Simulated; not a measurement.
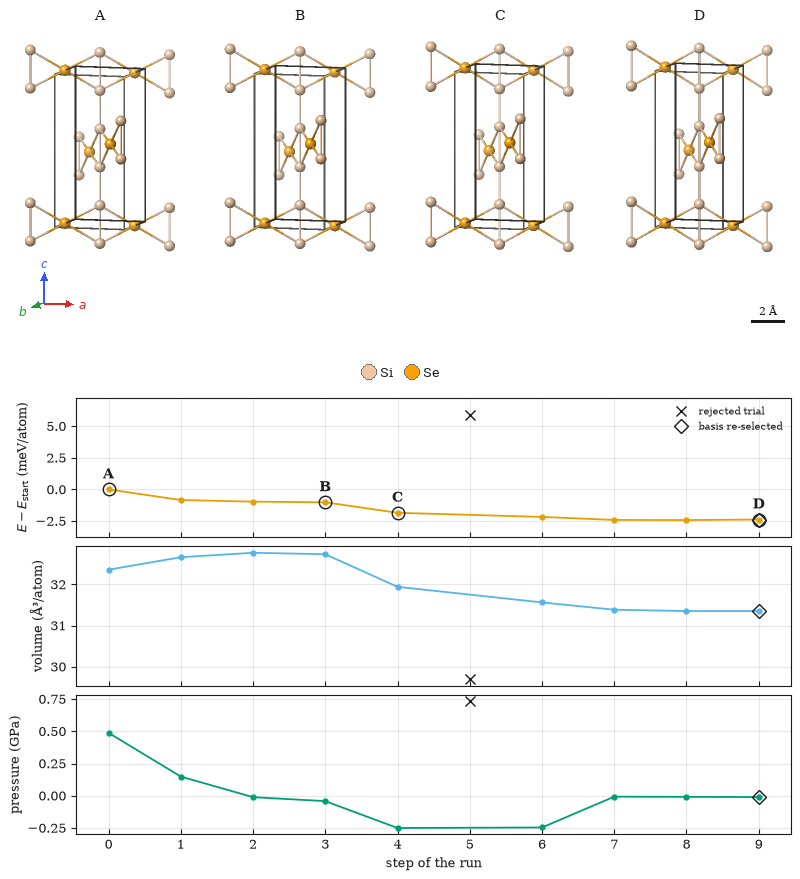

Frames of a relaxation of crystalline Si₂Se (a generated structure, set up in P4_2/mmc), marked on the history of the run. Style: ball-and-stick. Shown: the cell of the calculation, from a free direction.

Level of theory: DFT PBE, scalar-relativistic, plane waves, PAW; settings changed.

Input file:
```yaml
crystal:
  lattice:
    - [4.5096923201, 0.0, 0.0]
    - [0.0, 4.5096923201, 0.0]
    - [0.0, 0.0, 9.5464024439]
  atoms:
    - { symbol: Si, position: [0.5, 0.5, 0.6246811777] }
    - { symbol: Si, position: [0.5, 0.5, 0.1246811777] }
    - { symbol: Si, position: [0.5, 0.5, 0.3753188223] }
    - { symbol: Si, position: [0.5, 0.5, 0.8753188223] }
    - { symbol: Se, position: [0.0, 0.5, 0.0] }
    - { symbol: Se, position: [0.5, 0.0, 0.5] }
basis:
  ecutwfc: 420
  xc_grid: 3
kpoints:
  mp_grid: { grid: [8, 8, 4] }
hamiltonian:
  xc: pbe
scf:
  occupations: { method: fermi_dirac, width: 0.15 }
output:
  forces: true
  eigenvalues: true
  stress: true
relax:
  adjacent_minimum: "off"
  f_tol: 0.01
  max_steps: 80
  cell: { stress_tol: 0.05 }
```

Command:
```bash
dft run input.yaml --threads 1 --pin off --max-ram 2560MiB --backend cpu --events-out ev --progress --plain --runs-dir out
```

### Describe the path.

After 7 accepted moves (9 points after the start) the energy has fallen by 2.4 meV per atom. Largest force component: 0.18 eV/Å at the start, 0.0035 eV/Å at the end. Pressure: 0.49 GPa at the start and −0.01 GPa at the end. The line search rejected the trial step at point 5 of the run, counted from 0. At 1 point the geometry stayed and the basis and grid were re-selected for the new cell (energy shift of less than 0.05 meV per atom at most each time). The largest moves relative to the cell, 0.042 Å, are those of Si1, Si2, Si3 and Si4. Si4 goes along −c. Se stays in place. The drawn cell changes as follows: a = b 4.510 → 4.395 Å (−2.5 %), c 9.546 → 9.739 Å (+2.0 %); the volume changes by −3.1 %. Near-neighbour distances that change, for instance: Si1–Si3 2.381 → 2.513 Å, Si1–Si4 2.393 → 2.356 Å, Si1–Se6 2.550 → 2.531 Å. Bond angles that change, for instance: Si1–Se6–Si3 55.7° → 59.5°, Se6–Si1–Se6 124.3° → 120.5°, Si1–Se6–Si1 124.3° → 120.5°. The space group stays P4_2/mmc (No. 131). Energy changes below include the shifts from bases selected anew. From step 0 to 3: volume +1.2 %, energy −1.0 meV per atom. From step 3 to 4: Si atoms move most (0.03 Å), volume −2.4 %, energy −0.8 meV per atom. From step 4 to 9: volume −1.8 %, energy −0.5 meV per atom.

```
step  E − E(0), meV/atom  largest force component, eV/Å  pressure, GPa  volume, Å³/atom                      note
   0                0.00                         0.1796           0.49           32.358                          
   1               -0.84                         0.0718           0.15           32.661                          
   2               -0.97                         0.0221          -0.01           32.770                          
   3               -1.02                         0.0125          -0.04           32.734                          
   4               -1.85                         0.0771          -0.25           31.942                          
   5                5.91                         0.3296           0.73           29.694                  rejected
   6               -2.17                         0.0643          -0.25           31.563                          
   7               -2.41                         0.0180          -0.01           31.385                          
   8               -2.42                         0.0034          -0.01           31.353                          
   9               -2.38                         0.0035          -0.01           31.353  same geometry, new basis
```

Timing: the run behind this (6 atoms in its input) took 77 s of wall time on one thread of Intel Xeon 6975P-C (Granite Rapids), with a peak memory of 0.65 GiB. The host was shared with other jobs. The program was a development build.
